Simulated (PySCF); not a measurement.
**HBr (charge +1): single-point calculation**

System: HBr, charge +1, multiplicity 2.
Method: UHF-CCSD(T), frozen core/def2-QZVPP (PySCF 2.14.0).

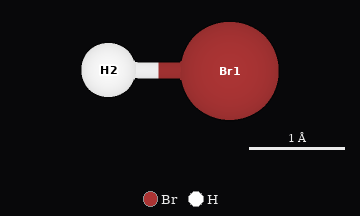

*The structure (ball-and-stick view, seen on its broad side; atoms are numbered from 1 in the order of the input).*

Bond lengths as drawn: Br–H 1.28 Å.

## Input
```python
import json, numpy as np
from pyscf import gto, scf, dft, mp, cc, lib
mol = gto.M(atom="""
Br     0.000000     0.000000     0.000000
H      0.000000     0.000000     1.280100
""", basis='def2-QZVPP', charge=1, spin=1, verbose=3, max_memory=4000)
def mean_field(mol):
    mf = scf.UHF(mol)
    mf.conv_tol = 1e-10; mf.chkfile = None; mf.max_cycle = 100
    return mf
last = {}
def solved(mol):
    mf = mean_field(mol); mf.kernel(last.get('dm'))
    if not mf.converged: mf = mf.newton().run(mf.mo_coeff, mf.mo_occ).undo_soscf()
    for _ in range(2 if mol.verbose or not last else 0):   # follow an internal instability downhill
        mo, _, stable, _ = mf.stability(return_status=True)
        if stable: break
        mf.kernel(mf.make_rdm1(mo, mf.mo_occ))
        if not mf.converged: mf = mf.newton().run(mf.mo_coeff, mf.mo_occ).undo_soscf()
    assert mf.converged
    last['dm'] = mf.make_rdm1()
    return mf
out = {}
def energy(mol, gradient=False):
    mf = out['mf'] = solved(mol)
    c = cc.CCSD(mf, frozen=9).run(conv_tol=1e-8); t = c.ccsd_t()
    out.update(mp2=c.emp2, ccsd=c.e_corr, triples=t, t1=float(np.sqrt(sum((a ** 2).sum() for a in ([c.t1] if c.t1.__class__ is np.ndarray else c.t1)) / (mol.nelectron - 18)) * 2 ** -.5))
    e = c.e_tot + t
    out.update(e=e, ref=mf.e_tot)
    if not gradient: return e
    from pyscf.cc import uccsd_t_lambda as L; from pyscf.grad import uccsd_t as G
    l1, l2 = L.kernel(c, c.ao2mo(), c.t1, c.t2)[1:]
    return e, G.Gradients(c).kernel(c.t1, c.t2, l1, l2)
print('Total energy: %.8f Eh' % energy(mol))
mf = out.pop('mf')
print('MP2 %.8f  CCSD %.8f  (T) %.8f Eh;  T1 diagnostic %.4f' % (out['mp2'], out['ccsd'], out['triples'], out['t1']))
out['s2'] = mf.spin_square()[0]
out['x'] = mol.atom_coords(unit='angstrom').tolist()
json.dump(out, open('result.json', 'w'))
```

Machine: 2 threads of AMD EPYC (Zen 3), 189 GiB of memory available, shared host.

Command:
```bash
OMP_NUM_THREADS=2 python input.py
```

## The program's output
```
WARN: HOMO -0.398739483346143 >= LUMO -0.398739483346143
converged SCF energy = -2572.64490174428  <S^2> = 0.76034084  2S+1 = 2.0103142
<class 'pyscf.scf.uhf.UHF'> wavefunction is stable in the internal stability analysis
E(UCCSD) = -2573.199327323596  E_corr = -0.5544255793125713
UCCSD(T) correction = -0.0103248192082217
Total energy: -2573.20965214 Eh
MP2 -0.56297390  CCSD -0.55442558  (T) -0.01032482 Eh;  T1 diagnostic 0.0075
```

## Key numbers

| quantity | value |
| --- | --- |
| outcome | converged |
| total energy | −70020.6017 eV |
| mean-field energy | −70005.2341 eV |
| CCSD correlation | −15.0867 eV |
| (T) correction | −0.2810 eV |
| T1 diagnostic | 0.007 |
| ⟨S²⟩ | 0.760 |
| SCF solution under orbital rotations | stable |
| wall time | 6.1 min (CPU time 9.7 min) |
| peak memory | 6.5 GiB |
